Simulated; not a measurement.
# HCN (hydrogen cyanide) at 6 levels

Aim: a comparison of 6 runs (BHLYP/STO-3G, UB3LYP/STO-3G, UPBE/STO-3G, revPBE/STO-3G, UMP2/STO-3G, BCCD(T)/STO-3G) of HCN (hydrogen cyanide). 

Program for the calculation: unnamed code.

55 further runs of the same task are left out: 9 that didn't finish, 46 set aside as unsound or not needed.

## Step 1: The molecule

HCN: 3 atoms, total charge 0, spin state singlet. SMILES: `C#N`. The N2–C1 distance was set to 1.718 Å, away from the relaxed value.

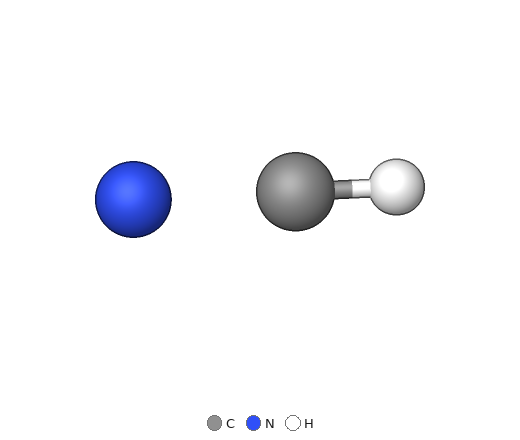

Viewed from a chosen angle; carbon grey, nitrogen blue, hydrogen white.

## Step 2: A single-point energy at BHLYP/STO-3G (run 1)

File in.yaml:

```yaml
crystal:
  periodic: [false, false, false]
  atoms:
    - {symbol: C, position_ang: [-0.134390, -0.567058, -0.135990]}
    - {symbol: N, position_ang: [0.252000, 1.061000, 0.255200]}
    - {symbol: H, position_ang: [-0.375190, -1.579258, -0.379890]}
basis:
  gaussian:
    orbitals: STO-3G
hamiltonian:
  xc: {name: BHLYP}
accuracy: high
```

Command:

```
$ dft run in.yaml --threads 1 --pin off --max-ram 2610MiB --events-out events.jsonl --progress --plain --runs-dir runs
```

The log of the run:

```text
Warning: RAYON_NUM_THREADS=1 ignored (pool sized by the plan → 1); use --threads N
Functional definition: BHLYP
  name "BHLYP"
  parameter a = 0.5
  exchange = (1 - a)*b88_x + a*exact_x
  correlation = lyp_c
167 factors; integrals over basis functions are off by at most 2.4e-8 eV
mean field evaluation 1: about -2490.3292 eV, gradient 5.6e1 eV
mean field evaluation 2: about -2428.1137 eV, gradient 1.1e2 eV
mean field evaluation 4: about -2483.9849 eV, gradient 6.9e1 eV
mean field evaluation 8: about -2499.5147 eV, gradient 2.6e-1 eV
mean field evaluation 16: about -2498.9389 eV, gradient 8.7e0 eV
mean field -2499.51544779 eV, -91.8554984738 hartree, gradient 5.0e-8 eV, S^2 0.000000; 2 other end points of the search recorded, 0 dependent functions left out
reference -2499.51546161 eV, -91.8554989817 hartree; 7, 7 occupied and 4, 4 virtual orbitals, 167 factors
Total energy: -2499.51546161 eV, -91.8554989817 hartree
```

It took 0.36 s on 1 thread of Intel Xeon Platinum 8488C (Sapphire Rapids), shared host.

## Step 3: The energy at UB3LYP/STO-3G (run 2)

Changes to in.yaml since step 2:

```diff
@@ -7,6 +7,5 @@
 basis:
-  gaussian:
-    orbitals: STO-3G
-hamiltonian:
-  xc: {name: BHLYP}
+  gaussian: {orbitals: STO-3G}
+magnetization: {spin_polarized: true, initial_magnetization: 0}
+hamiltonian: {xc: {name: B3LYP}}
 accuracy: high
```

Command:

```
$ dft run in.yaml --threads 1 --pin off --max-ram 2610MiB --events-out events.jsonl --progress --plain --runs-dir runs
```

The log of the run:

```text
Warning: RAYON_NUM_THREADS=1 ignored (pool sized by the plan → 1); use --threads N
Functional definition: B3LYP
  name "B3LYP"
  parameter a0 = 0.2
  parameter ax = 0.72
  parameter ac = 0.81
  exchange = (1 - a0 - ax)*slater_x + ax*b88_x + a0*exact_x
  correlation = (1 - ac)*vwn_rpa_c + ac*lyp_c
167 factors; integrals over basis functions are off by at most 2.4e-8 eV
mean field evaluation 1: about -2494.9444 eV, gradient 3.7e1 eV
mean field evaluation 2: about -2419.3259 eV, gradient 7.2e1 eV
mean field evaluation 4: about -2470.1559 eV, gradient 6.2e1 eV
mean field evaluation 8: about -2502.3028 eV, gradient 1.7e-3 eV
mean field evaluation 16: about -2503.3649 eV, gradient 3.4e-6 eV
mean field evaluation 32: about -2503.3649 eV, gradient 4.2e-5 eV
mean field -2503.36486233 eV, -91.9969618489 hartree, gradient 4.2e-8 eV, S^2 1.353160; 2 other end points of the search recorded, 0 dependent functions left out
reference -2503.36488268 eV, -91.9969625967 hartree; 7, 7 occupied and 4, 4 virtual orbitals, 167 factors
Total energy: -2503.36488268 eV, -91.9969625967 hartree
```

It took 1.6 s on 1 thread of Intel Xeon Platinum 8488C (Sapphire Rapids), shared host; peak memory 0.11 GiB.

Run 3 isn't shown in full; the table further down has it.

## Step 4: The energy at revPBE/STO-3G (run 4)

File in.yaml:

```yaml
crystal:
  periodic: [false, false, false]
  atoms:
    - {symbol: C, position_ang: [-0.134390, -0.567058, -0.135990]}
    - {symbol: "N", position_ang: [0.252000, 1.061000, 0.255200]}
    - {symbol: H, position_ang: [-0.375190, -1.579258, -0.379890]}
basis:
  gaussian:
    orbitals: STO-3G
hamiltonian:
  xc: {name: revPBE}
accuracy: high
```

Command:

```
$ dft run in.yaml --threads 1 --pin off --max-ram 2610MiB --events-out events.jsonl --progress --plain --runs-dir runs
```

The log of the run:

```text
Warning: RAYON_NUM_THREADS=1 ignored (pool sized by the plan → 1); use --threads N
Functional definition: revPBE
  name "revPBE"
  parameter kappa = 1.245
  parameter beta = 0.06672455060314922
  exchange = pbe_x(kappa = kappa, mu = beta*pi^2/3)
  correlation = pbe_c(beta = beta)
167 factors; integrals over basis functions are off by at most 2.4e-8 eV
mean field evaluation 1: about -2497.5266 eV, gradient 4.6e1 eV
mean field evaluation 2: about -2414.3583 eV, gradient 9.9e1 eV
mean field evaluation 4: about -2458.5924 eV, gradient 9.3e1 eV
mean field evaluation 8: about -2502.9997 eV, gradient 1.4e-3 eV
mean field -2502.99969467 eV, -91.9835421852 hartree, gradient 3.1e-8 eV, S^2 0.000000; 0 other end points of the search recorded, 0 dependent functions left out
reference -2502.99969625 eV, -91.9835422430 hartree; 7, 7 occupied and 4, 4 virtual orbitals, 167 factors
Total energy: -2502.99969625 eV, -91.9835422430 hartree
```

It took 0.3 s on 1 thread of Intel Xeon Platinum 8488C (Sapphire Rapids), shared host.

Run 5 isn't shown in full; the table further down has it.

## Step 5: A single-point energy at BCCD(T)/STO-3G (run 6)

File run.yaml:

```yaml
crystal:
  periodic: [false, false, false]
  atoms:
    - {symbol: C, position_ang: [-0.134390, -0.567058, -0.135990]}
    - {symbol: "N", position_ang: [0.252000, 1.061000, 0.255200]}
    - {symbol: H, position_ang: [-0.375190, -1.579258, -0.379890]}
basis:
  gaussian:
    orbitals: STO-3G
correlation:
  method: bccd_t
  frozen_orbitals: {C: 1, H: 0, "N": 1}
accuracy: high
scf:
  omitted_lower_state_checks: [cluster_reference, increment]
```

Command:

```
$ dft run run.yaml --threads 1 --pin off --max-ram 2610MiB --events-out events.jsonl --progress --plain --runs-dir runs
```

The log of the run (excerpt; [...] marks lines left out):

```text
Warning: RAYON_NUM_THREADS=1 ignored (pool sized by the plan → 1); use --threads N
Functional definition: HF
  name "HF"
[...]
167 factors; integrals over basis functions are off by at most 2.4e-8 eV
[...]
mean field -2485.45815091 eV, -91.3389023417 hartree, gradient 2.4e-8 eV, S^2 0.000000; 8 other end points of the search recorded, 0 dependent functions left out; unrestricted orbitals would lower it
2 core orbitals not correlated: weight in the atoms' cores, before any rotation towards them, 1.000 or more for the frozen orbitals, at most 0.000 for the correlated occupied ones
reference -2485.45815091 eV, -91.3389023417 hartree; 5, 5 occupied and 4, 4 virtual orbitals, 167 factors
second order -3.83490686 eV of doubles, -0.00000000 eV of singles
cycle   1  -4.30248370 eV  change   -4.7e-1 eV  update   2.8e-1
[...]
cycle  32  -8.58380625 eV  change   -1.1e-9 eV  update  3.0e-10
perturbative correction -0.19487112 eV, -0.0071613816 hartree
Total energy: -2494.23682828 eV, -91.6615127848 hartree
Checks for a lower state left out: cluster_reference, increment
```

Wall time 0.22 s (1 thread of Intel Xeon Platinum 8488C (Sapphire Rapids), shared host).

## Step 6: The series

| run | level | frozen core orbitals | energy (Eh) | wall time |
| --- | --- | --- | --- | --- |
| 1 | BHLYP/STO-3G | – | -91.855499 | 0.36 s |
| 2 | UB3LYP/STO-3G | – | -91.996963 | 1.6 s |
| 3 | UPBE/STO-3G | – | -91.891597 | 1.2 s |
| 4 | revPBE/STO-3G | – | -91.983542 | 0.3 s |
| 5 | UMP2/STO-3G | 2 | -91.595074 | 0.12 s |
| 6 | BCCD(T)/STO-3G | 2 | -91.661513 | 0.22 s |

## Step 7: Summary of results

| quantity | value |
| --- | --- |
| run 6: total energy | -91.66151 Eh |
| run 6: correlation energy (2 core orbitals frozen) | -322.6 mEh |
| run 6: (T) correction | -7.16 mEh |

**Reading.** Totals of different functionals can't be ranked against each other. In run 6 the log says that unrestricted orbitals would lower the reference, so the values rest on an unstable closed-shell determinant (other closed-shell runs at this shape may share the fault). In runs 1, 2, 3, 4, 5, 6 the basis is minimal, so the values are rough. Spin contamination of the reference: run 5 ⟨S²⟩ = 2.16, run 2 ⟨S²⟩ = 1.35, run 3 ⟨S²⟩ = 0.97. Where it is this large, the reference is a mixture of spin states, and values that rest on it are in doubt. All runs together took 3.8 s, the longest 1.6 s.
